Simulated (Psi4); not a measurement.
**C3H8S (1-propanethiol) at DSD-PBEP86/def2-SVP (density fitting for correlation)**

Aim: the energy change on altering one bond length of C3H8S (1-propanethiol) at DSD-PBEP86/def2-SVP (density fitting for correlation), from 2 runs. 

The results are computed with Psi4 1.11.

1 further run of the same task is left out (set aside as unsound or not needed).

## 1. Starting point

The species is C3H8S (12 atoms), meant as a singlet with charge 0. As SMILES, `CCCS`. The shape is that of a PBE0-D4/def2-TZVP optimisation. This is one conformer, not always the lowest.

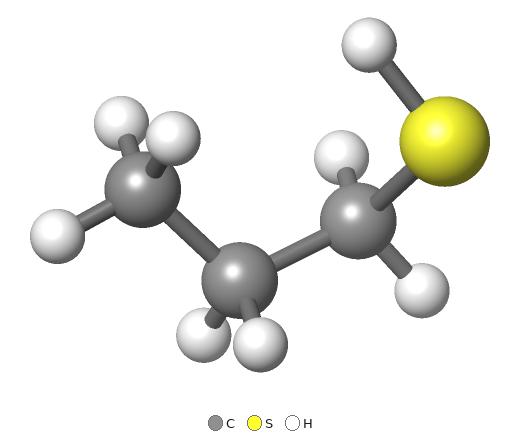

The structure, seen from a chosen angle (carbon grey, sulfur yellow, hydrogen white).

## 2. A single-point energy at DSD-PBEP86/def2-SVP (density fitting for correlation)

Contents of job.inp:

```
memory 1600 MB

molecule m {
  0 1
  C
  C 1 r2
  C 2 r3 1 a3
  S 3 r4 2 a4 1 d4
  H 1 r5 2 a5 3 d5
  H 1 r6 5 a6 2 d6
  H 1 r7 6 a7 5 d7
  H 2 r8 1 a8 7 d8
  H 2 r9 8 a9 3 d9
  H 3 r10 2 a10 9 d10
  H 3 r11 10 a11 2 d11
  H 4 r12 3 a12 10 d12

  r2 = 1.517295
  r3 = 1.519274
  a3 = 113.92492
  r4 = 1.814052
  a4 = 115.29223
  d4 = 66.08452
  r5 = 1.094278
  a5 = 111.20911
  d5 = 56.51185
  r6 = 1.092476
  a6 = 108.02647
  d6 = 122.3277
  r7 = 1.091798
  a7 = 107.43644
  d7 = -115.90516
  r8 = 1.096588
  a8 = 109.46865
  d8 = 55.91889
  r9 = 1.094164
  a9 = 106.68341
  d9 = -116.83234
  r10 = 1.092475
  a10 = 110.29894
  d10 = 60.16983
  r11 = 1.092713
  a11 = 106.90431
  d11 = -120.98099
  r12 = 1.341554
  a12 = 97.57029
  d12 = 167.2336
  units angstrom
  symmetry c1
  no_reorient
  no_com
}

set basis def2-SVP
set puream true
set e_convergence 1e-09
set d_convergence 1e-08
set scf_type pk
set dft_radial_points 99
set dft_spherical_points 590
set num_frozen_docc 8

energy('dsd-pbep86')
print_variables()
```

On the command line:

```console
$ psi4 job.inp job.out -n 1
```

job.out:

```text
[...]
  Running in c1 symmetry.
[...]
  Nuclear repulsion =  167.166500363860990
[...]
  Multiplicity = 1
[...]
  Nalpha       = 21
  Nbeta        = 21
[...]
    Number of basis functions: 100
[...]
   @RKS iter   1:  -516.07033960057618   -2.85854e-01   4.72331e-03 DIIS/ADIIS
[...]
   @RKS iter  11:  -516.20669514247606   -3.52429e-12   3.89059e-09 DIIS
[...]
    Orbital Energies [Eh]
    ---------------------
    Doubly Occupied:
       1A    -90.829574     2A    -10.891158     3A    -10.863728
       4A    -10.855590     5A     -8.593328     6A     -6.374873
       7A     -6.372606     8A     -6.368715     9A     -0.991896
      10A     -0.902009    11A     -0.810366    12A     -0.716047
      13A     -0.588648    14A     -0.569336    15A     -0.522632
      16A     -0.506179    17A     -0.460962    18A     -0.445476
      19A     -0.436111    20A     -0.402833    21A     -0.314838
[...]
  @RKS Final Energy:  -516.20669514247606
   => Energetics <=
    Nuclear Repulsion Energy =            167.1665003638609903
    One-Electron Energy =               -1040.0112086959752560
    Two-Electron Energy =                 369.4252892344724160
    DFT Exchange-Correlation Energy =     -12.7872760448342717
    Empirical Dispersion Energy =           0.0000000000000000
    VV10 Nonlocal Energy =                  0.0000000000000000
    Total Energy =                       -516.2066951424760646
[...]
 Multipole Moments:
 ------------------------------------------------------------------------------------
     Multipole            Electronic (a.u.)      Nuclear  (a.u.)        Total (a.u.)
 ------------------------------------------------------------------------------------
 L = 1.  Multiply by 2.5417464519 to convert [e a0] to [Debye]
 Dipole X            :          3.8819559           -4.4174553           -0.5354993
 Dipole Y            :         -4.7436960            5.0390176            0.2953216
 Dipole Z            :          3.0380220           -3.2807890           -0.2427670
 Magnitude           :                                                    0.6579591
[...]
```

Wall time 26 s (1 thread of Intel Xeon Platinum 8488C (Sapphire Rapids), shared host); peak memory 0.77 GiB.

## 3. The distorted shape, same level

Contents of c3h8s.xyz:

```xyz
12
C3H8S
C     -1.325149    -0.388900     0.272633
C      0.003351    -0.734500     0.919033
C      1.138751     0.196900     0.529733
S      0.968851     1.908800     1.105333
H     -1.199600    -0.359800    -1.363700
H     -1.682549     0.589600     0.601733
H     -2.091349    -1.121700     0.533333
H      0.295751    -1.751700     0.632133
H     -0.100749    -0.733000     2.008233
H      2.075751    -0.138900     0.980033
H      1.290551     0.203100    -0.552367
H     -0.016249     2.278200     0.272933
```

Contents of run_ase.py:

```python
import numpy as np
from ase.calculators.psi4 import Psi4
from ase.io import read

atoms = read('c3h8s.xyz')
calc = Psi4(atoms=atoms, method='dsd-pbep86', basis='def2-SVP', memory='1600MB', num_threads=1, charge=0, multiplicity=1, label='psi4-calc')
calc.psi4.set_options({'puream': True, 'e_convergence': 1e-09, 'd_convergence': 1e-08, 'scf_type': 'pk', 'dft_radial_points': 99, 'dft_spherical_points': 590, 'num_frozen_docc': 8})
atoms.calc = calc

print(f'energy: {atoms.get_potential_energy():.6f} eV')
```

On the command line:

```console
$ python run_ase.py
```

psi4-calc.dat:

```text
[...]
  Running in c1 symmetry.
[...]
  Nuclear repulsion =  165.495092088764380
[...]
  Multiplicity = 1
[...]
  Nalpha       = 21
  Nbeta        = 21
[...]
    Number of basis functions: 100
[...]
   @RKS iter   1:  -515.97253304912658   -4.18008e-01   4.79952e-03 DIIS/ADIIS
[...]
   @RKS iter  11:  -516.12778866778149   -5.22959e-12   7.06800e-09 DIIS
[...]
    Orbital Energies [Eh]
    ---------------------
    Doubly Occupied:
       1A    -90.831424     2A    -10.907020     3A    -10.893398
       4A    -10.873228     5A     -8.595187     6A     -6.376726
       7A     -6.374456     8A     -6.370597     9A     -0.994558
      10A     -0.900652    11A     -0.805706    12A     -0.711526
      13A     -0.589844    14A     -0.576860    15A     -0.513953
      16A     -0.496752    17A     -0.470792    18A     -0.443670
      19A     -0.406252    20A     -0.384464    21A     -0.317119
[...]
  @RKS Final Energy:  -516.12778866778149
   => Energetics <=
    Nuclear Repulsion Energy =            165.4950920887643804
    One-Electron Energy =               -1036.5038212401727833
    Two-Electron Energy =                 367.6281288492958765
    DFT Exchange-Correlation Energy =     -12.7471883656690270
    Empirical Dispersion Energy =           0.0000000000000000
    VV10 Nonlocal Energy =                  0.0000000000000000
    Total Energy =                       -516.1277886677814877
[...]
 Multipole Moments:
 ------------------------------------------------------------------------------------
     Multipole            Electronic (a.u.)      Nuclear  (a.u.)        Total (a.u.)
 ------------------------------------------------------------------------------------
 L = 1.  Multiply by 2.5417464519 to convert [e a0] to [Debye]
 Dipole X            :          3.8319764           -4.0197506           -0.1877742
 Dipole Y            :          5.2600200           -5.7562638           -0.4962438
 Dipole Z            :          2.8262770           -2.9063072           -0.0800302
 Magnitude           :                                                    0.5365836
[...]
```

The script printed:

```text
energy: -14052.950164 eV
```

Run time: 27 s. Hardware: 1 thread of Intel Xeon Platinum 8488C (Sapphire Rapids), shared host; peak memory 0.78 GiB.

## 4. Outcome

Level: DSD-PBEP86/def2-SVP (density fitting for correlation), 8 core orbitals frozen.

| quantity | value |
| --- | --- |
| first shape: total energy | -516.51092 Eh |
| first shape: HOMO energy (SCF part's orbitals) | -8.57 eV |
| first shape: LUMO energy (SCF part's orbitals) | 3.12 eV |
| first shape: HOMO–LUMO gap (SCF part's orbitals) | 11.68 eV |
| distorted shape: total energy | -516.43640 Eh |
| distorted shape: HOMO energy (SCF part's orbitals) | -8.63 eV |
| distorted shape: LUMO energy (SCF part's orbitals) | 2.23 eV |
| distorted shape: HOMO–LUMO gap (SCF part's orbitals) | 10.86 eV |
| energy change with the C1–H5 bond stretched from 1.094 to 1.641 Å | 2.028 eV |

**Reading.** With the C1–H5 bond stretched from 1.094 to 1.641 Å the energy rises by 2.03 eV (47 kcal/mol). The first shape isn't relaxed at this level, so the change isn't measured from a minimum.
